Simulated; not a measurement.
Single-point calculation, with input and output: Fe

System: Fe (P6₃/mmc, 4 atoms in the cell).
Method: DFT, PBE, all-electron datasets made for the crystal, no spin polarisation.

Figures and captions count atoms from 1; the log counts them from 0 in places.

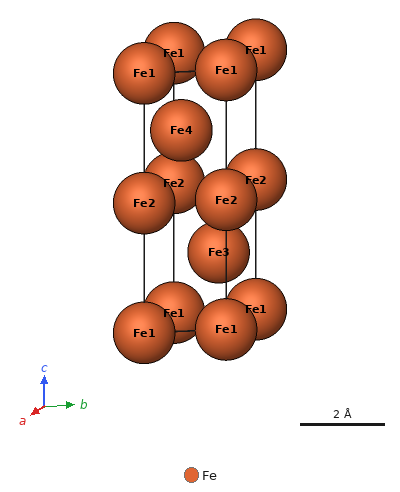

Figure 1. The structure (spheres-only view of the cell of the calculation, seen slightly off an axis; atoms are numbered from 1 in the order of the input).

The input
```yaml
crystal:
  lattice:
    - [1.9763453869, 0.0, 0.0]
    - [-0.9881726934, 1.7115653118, 0.0]
    - [0.0, 0.0, 6.4040661459]
  atoms:
    - { symbol: Fe, position: [0.0, 0.0, 0.0] }
    - { symbol: Fe, position: [0.0, 0.0, 0.5] }
    - { symbol: Fe, position: [0.3333333333, 0.6666666667, 0.25] }
    - { symbol: Fe, position: [0.6666666667, 0.3333333333, 0.75] }
kpoints:
  mp_grid: { grid: [15, 15, 4] }
scf:
  occupations: { method: fermi_dirac, width: 0.08 }
hamiltonian:
  xc: pbe
  pseudopotentials: { kind: all_electron, datasets: crystal }
output:
  forces: true
  stress: true
  eigenvalues: true
```

Command:
```bash
dft run input.yaml --threads 2 --pin off --max-ram 6144MiB --backend cpu --events-out ev --progress --plain --runs-dir out
```

Log
```
hamiltonian.pseudopotentials.datasets: crystal makes datasets for this crystal and solves the spheres of its atoms anew in each pass: cutoff 620.0 eV, the density's 2480.0 eV; recipe c52042b95565.33, for an error of 0.50 meV an atom under PBE, 2.0 meV for the cell; an energy difference from a run of another recipe may be off by several times the error for the cell, under r2SCAN by more, where some 0.1 meV an atom stays at smaller errors; Fe in spheres of 0.979 Å, 16 of its electrons in bands
band count auto-derived: 41 (N_el = 64.0; filled up to band 32; 39 by the electrons, moments and atoms)
Engine: dft, x86_64-unknown-linux-gnu
Pseudopotentials: kind: all_electron
Pseudopotential: Fe, paw, valence charge 16, recommended cutoff 620 eV (normal), crystal/all_electron/pbe/scalar/gaussian/Fe, Koelling and Harmon's equation, gaussian nucleus
Functional definition: PBE
  parameter kappa = 0.804
  parameter beta = 0.06672455060314922
  exchange = pbe_x(kappa = kappa, mu = beta*pi^2/3)
  correlation = pbe_c(beta = beta)
Crystal: 4 atoms, lattice volume = 21.663 Å³
Basis set: ecut = 620 eV, 741 PW (Γ), exchange–correlation on 36×36×108 points (8 copies of the dense FFT grid, shifted against one another)
Bands: 41, of which v1, the nominal top of the filled ones, is band 32 counted from 1 (31 counted from 0)
Symmetry: 24 space group operations
Space group: P63/mmc (ITA 194), of the structure as read, at distance tolerance 2.8e-5 Å
k-points: 81 of 900
Non-local potential: Fe, projectors of the file, l = 0: 2, l = 1: 2, l = 2: 2
PAW form: soft (Blöchl's): semilocal exchange-correlation on the pseudo side does not see the compensation charge
PAW one-centre angular grid: Fe, 590 points (default); XC on its mesh's 1823 points in the sphere
Initial density: superposition of atomic densities (neutral atoms: chi_scale 0, normalization atom)
Initial wavefunctions: pseudopotential atomic-orbital guess
Functional: x = pbe(κ = 0.804, μ = 0.2195149727645171), c = pbe(β = 0.06672455060314922)
iter 1 solved again at ethr=8.45e-3 eV; its pass at ethr=1.00e-1 eV (dr2=5.41e0 eV) is discarded
SCF iter   1: F=—  HF=-138512.434761 eV  |F-HF|=—  |Δ(HF+E_count)|=         —  Δρ=2.21e-1  dr2=5.73e0  ethr=8.45e-3  ⟨swp⟩=2.0  Hψ=16168  notcnv=0
preconditioner: auto → none  [metal: Δε(μ)=0.027 eV  Ē_g=32.311 eV  σ=0.080 eV  W_gap=0.09  n_scr=6 (ndim 8)  ℏωp=59.7 eV  f_vac=0.000  D(μ)=2.47/eV (n_scr^D=38)  sad-step TF]
SCF iter   2: F=—  HF=-138510.599460 eV  |F-HF|=—  |Δ(HF+E_count)|=    1.84e0  Δρ=7.71e-2  dr2=6.54e-1  ethr=8.45e-3  ⟨swp⟩=3.0  Hψ=7506  notcnv=0
SCF iter   3: F=—  HF=-138510.848685 eV  |F-HF|=—  |Δ(HF+E_count)|=   2.49e-1  Δρ=1.57e-1  dr2=5.55e0  ethr=1.02e-3  ⟨swp⟩=3.2  Hψ=7874  notcnv=0  defer=2  recentre
SCF iter   4: F=—  HF=-138511.028321 eV  |F-HF|=—  |Δ(HF+E_count)|=   1.80e-1  Δρ=1.98e-1  dr2=8.91e0  ethr=1.02e-3  ⟨swp⟩=3.4  Hψ=8727  notcnv=0  defer=3
iter 5 solved again at ethr=1.24e-5 eV; its pass at ethr=1.02e-3 eV (dr2=7.93e-3 eV) is discarded
SCF iter   5: F=—  HF=-138510.444427 eV  |F-HF|=—  |Δ(HF+E_count)|=   5.84e-1  Δρ=1.05e-2  dr2=8.21e-3  ethr=1.24e-5  ⟨swp⟩=2.0  Hψ=14758  notcnv=0
SCF iter   6: F=—  HF=-138510.480376 eV  |F-HF|=—  |Δ(HF+E_count)|=   3.59e-2  Δρ=8.85e-3  dr2=1.36e-2  ethr=1.24e-5  ⟨swp⟩=3.0  Hψ=8312  notcnv=0
SCF iter   7: F=—  HF=-138510.479726 eV  |F-HF|=—  |Δ(HF+E_count)|=   6.50e-4  Δρ=1.79e-3  dr2=4.38e-4  ethr=1.24e-5  ⟨swp⟩=2.8  Hψ=6172  notcnv=0
SCF iter   8: F=—  HF=-138510.479772 eV  |F-HF|=—  |Δ(HF+E_count)|=   4.67e-5  Δρ=4.38e-4  dr2=1.52e-5  ethr=6.84e-7  ⟨swp⟩=2.0  Hψ=6892  notcnv=0
SCF iter   9: F=—  HF=-138510.479774 eV  |F-HF|=—  |Δ(HF+E_count)|=   1.65e-6  Δρ=5.74e-5  dr2=3.12e-7  ethr=2.37e-8  ⟨swp⟩=2.0  Hψ=6004  notcnv=0
SCF iter  10: F=-138510.479774 eV  HF=-138510.479774 eV  |F-HF|=5.72e-8  |Δ(HF+E_count)|=   3.78e-9  Δρ=2.15e-5  dr2=5.09e-8  ethr=4.88e-10  ⟨swp⟩=3.0  Hψ=6750  notcnv=0
SCF 1 converged in 10 iterations: F = -138510.479788 eV  dr2 = 5.09e-8
  Residual-converged pass: ⟨swp⟩=3.1  Hψ=7783  notcnv=0  max |occ|·‖R‖ = 6.6e-6 eV (tolerance 6.7e-6 eV)  dr2=4.99e-8  dr2_onsite=4.49e-8  max |Δocc| = 5.7e-10
  greatest PAW one-centre occupation: 0.996 electrons in one spin orbital (limit 2), on the Fe atom at site 3 (counted from 0), in its partial waves of l = 0
```

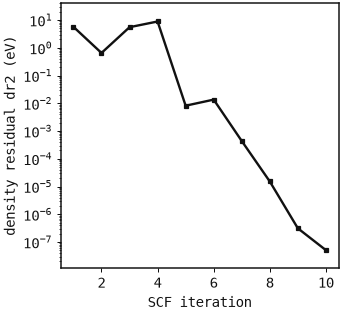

Figure 2. Convergence of the self-consistent field: density residual dr2 against the SCF iteration. The residual comes down, with one marked jump up, by a factor of about 8, at step 3.

```
SCF converged after 10 iterations
Free energy (F): -138510.479788 eV
Harris-Foulkes:  -138510.479789 eV  (|F-HF|=5.72e-8)
Internal energy: -138510.422075 eV  (E = F + TS)
E sigma→0 (E₀):  -138510.450932 eV
Entropy (-TS):   -0.057714 eV (-14.428 meV/atom)
Past the cutoff: the bands carry plane waves up to 1.75 times it, of which those up to 1.5 times it add -0.000249 eV an atom, each by itself; the spheres take 0.000108 eV an atom off the energy for waves past 1.75 times it
By the cutoff:   a pressure is off by up to 0.008 GPa (1.2 times the spheres' own share and the shells' term, over an atom's volume, and 0.004 GPa: a bound that held against runs at twice the plane waves)
Past the cutoffs: a stress includes 0.0030 GPa for waves and charges beyond them, in addition to the slope of what the spheres take
In the spheres:  the bands' charges fall short by 1.7e-7 e at most (sound up to 1e-3)
Fermi energy:    43.124104 eV
--- Per-component energies (eV) ---
  E_band       = 575.337611
  E_kinetic    = 1806.619089
  E_local      = -3762.795848  (includes V_loc(G=0)·N_el)
  E_nonlocal   = 0.366566
  E_hartree    = 2295.379291
  E_xc         = -486.700481
  E_vxc        = -636.476953  (∫ρ·V_xc dr)
  E_paw        = -140037.028180  (= ΣΔE_a)
  E_vpaw       = -15222.300834  (= ΣTr[D̂ρ^β])
  E_ewald      = -12125.442332
  E_smearing   = -0.057714  (= −TS)
  E_closure    = 13799.179821  (closes the sum)
  Σ components = -138510.479788   (vs F -138510.479788, Δ=0.00e0)
  The terms above E_closure are by the made datasets' own strengths, without shells solved beside the bands.
--- Forces (eV/Å), atoms counted from 1 ---
  atom   1  Fe     0.00000000     0.00000000     0.00000000
  atom   2  Fe     0.00000000     0.00000000     0.00000000
  atom   3  Fe    -0.00000000    -0.00000000     0.00000000
  atom   4  Fe     0.00000000     0.00000000     0.00000000
  max |Σ_I F_I| component: 4.63e-18 eV/Å
--- Stress (GPa, compression-positive) ---
      742.020631       0.000000       0.000000
        0.000000     742.020631       0.000000
        0.000000       0.000000     740.961631
  P = ⅓ Tr σ = 741.6676 GPa (7416.676 kbar)
--- Band table (eV; the first three rows and the last of 81) ---
  k-point 0: bands = ["-46.4878", "-45.8771", "-45.8116", "-45.1491", "-14.0296", "-12.0155", "-11.9209", "-10.3430", "-10.3430", "-10.1150", "-10.1150", "-10.0666", "-10.0666", "-9.8322", "-9.8322", "-9.7829", "31.4388", "33.1013", "34.0950", "34.1028", "38.5446", "38.5446", "38.6651", "38.6651", "38.9251", "38.9361", "38.9658", "39.5047", "39.5047", "39.7163", "39.7163", "41.8802", "41.8802", "42.9954", "42.9954", "43.9474", "43.9474", "45.2229"]
  k-point 1: bands = ["-46.4406", "-46.0980", "-45.5832", "-45.2039", "-13.8758", "-12.7694", "-11.1490", "-10.3242", "-10.3242", "-10.1906", "-10.1906", "-9.9901", "-9.9901", "-9.9551", "-9.8520", "-9.8520", "31.7377", "33.2184", "33.5569", "33.9371", "38.2818", "38.6337", "38.6337", "38.7575", "38.7575", "38.8158", "39.3559", "39.3559", "39.5501", "39.5501", "40.6097", "42.0927", "42.0927", "42.8742", "42.8742", "44.1636", "44.1636", "44.4808"]
  k-point 2: bands = ["-46.3047", "-46.3047", "-45.3581", "-45.3581", "-13.4354", "-13.4354", "-10.4395", "-10.4395", "-10.2706", "-10.2706", "-10.2706", "-10.2706", "-9.9079", "-9.9079", "-9.9079", "-9.9079", "32.5509", "32.5509", "33.5378", "33.5378", "38.4681", "38.4681", "38.8258", "38.8258", "38.8258", "38.8258", "39.2616", "39.2616", "39.2616", "39.2616", "42.5220", "42.5220", "42.5220", "42.5220", "42.6908", "42.6908", "44.6589", "44.6589"]
  k-point 80: bands = ["-44.9051", "-44.9051", "-44.8376", "-44.8376", "-13.0338", "-13.0338", "-12.8112", "-12.8112", "-12.3199", "-12.3199", "-12.0794", "-12.0794", "-10.8493", "-10.8493", "-10.7395", "-10.7395", "33.9023", "33.9023", "35.8986", "35.8986", "36.2088", "36.2088", "36.4774", "36.4774", "38.6730", "38.6730", "38.7299", "38.7299", "41.2587", "41.2587", "42.5452", "42.5452", "44.7523", "44.7523", "45.2486", "45.2486", "55.3594", "55.3594"]
```

Results in brief

```tsv
quantity	value
outcome	converged
space group (tolerance 0.01 Å)	P6₃/mmc (194)
electrons in bands (core shells apart)	64
free energy	−138510.4798 eV
Fermi energy	43.124 eV
pressure	741.67 GPa
largest force (length of the vector)	under 0.001 eV/Å
hardware	2 threads of AMD EPYC (Zen 3), 128 GiB of memory available, shared host
wall time	23 s (CPU time 45 s)
peak memory	1 GiB
```

Settings chosen away from the usual ones: magnetization = null. These settings are looser than, or depart from, a standard set-up, so the numbers are not reference values for this system. The run has no spin polarisation, so a magnetic state may lie lower.
